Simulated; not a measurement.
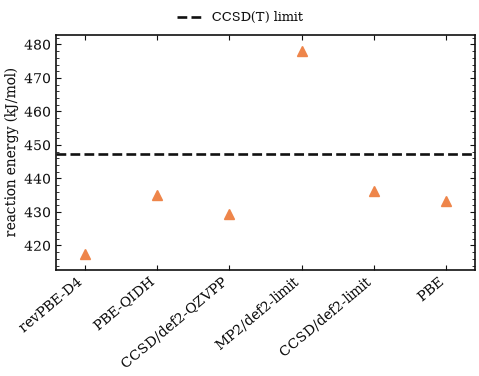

Electronic reaction energy of GeH₄O ([OH][GeH3]) → GeH₃ ([GeH3]) [doublet] + HO ([OH]) [doublet] (SMILES in brackets) at several levels (functionals in def2-TZVPP unless a basis is named), isolated molecules at PBE0-D4 triple-zeta geometries, minima by their frequencies, no zero-point or thermal terms. The line is frozen-core CCSD(T) at the basis limit (MP2 extrapolated from triple and quadruple zeta, plus CCSD(T) less MP2 in a smaller set). PBE-QIDH holds a correlation term that converges slowly with the basis, so part of the distance to the limit is basis error. No dispersion term is added to PBE-QIDH and PBE. The distance of CCSD/def2-QZVPP to the limit includes basis error. The limit lies 14.1 kJ/mol from CCSD(T)/def2-TZVPP, so the line itself is uncertain by a part of that.

Which level comes closest to the line (CCSD(T) limit), and which misses most?

Answer. Closest CCSD/def2-limit (436.4 kJ/mol), against 447.4 kJ/mol; farthest MP2/def2-limit (477.9 kJ/mol).

What range do the values span, the line included?

Answer. From 417.4 kJ/mol (revPBE-D4) to 477.9 kJ/mol (MP2/def2-limit).

Caveats: no scalar relativity up to krypton; outer-core shells are correlated without core-valence functions, which makes the correlated values less sure.
